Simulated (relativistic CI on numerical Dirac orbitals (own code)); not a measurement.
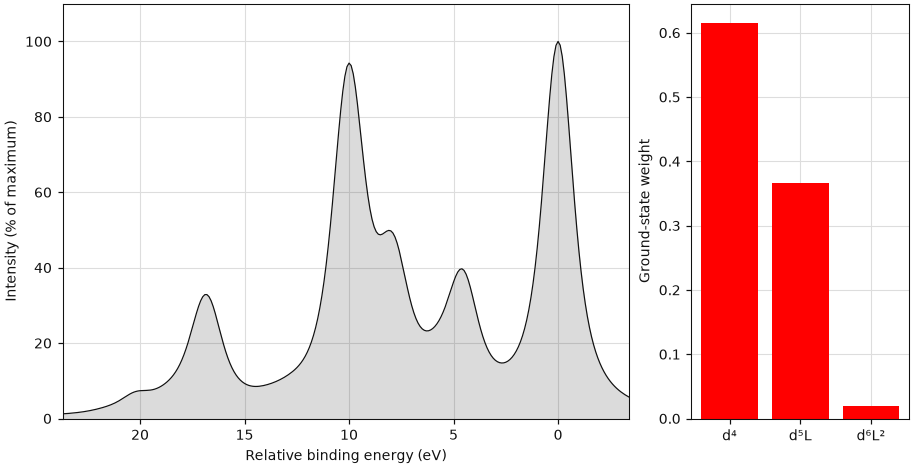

3s photoemission of nominal Cr²⁺ (d⁴) with Δ = 3.4, U_dd = 6.2, U_pd = 6.8, 10Dq = 0.65 (ligand 1), V(eg) = 1.6, V(t2g) = −0.75 eV, final-state hopping scaled by 1. Charge-transfer multiplet model of a cubic metal–ligand cluster, up to 2 ligand holes (L), atomic integrals computed for Dirac–Coulomb–Breit ions and scaled by 0.8, 300 K, Voigt broadening (Lorentzian 1.4 eV, Gaussian 0.8 eV). Energies are counted from the highest peak in the lower part of the range.

### What does the figure show?

The main maxima lie at 0.0 eV (100), 4.6 eV (40), 8.1 eV (50), 10.0 eV (94) and 16.8 eV (33), heights in % of the largest. The ground state is 61 % d⁴, 37 % d⁵L and 2 % d⁶L², with 4.41 d electrons and S = 2.00.

Note: exchange splitting of an s hole is too large without intra-shell correlation.
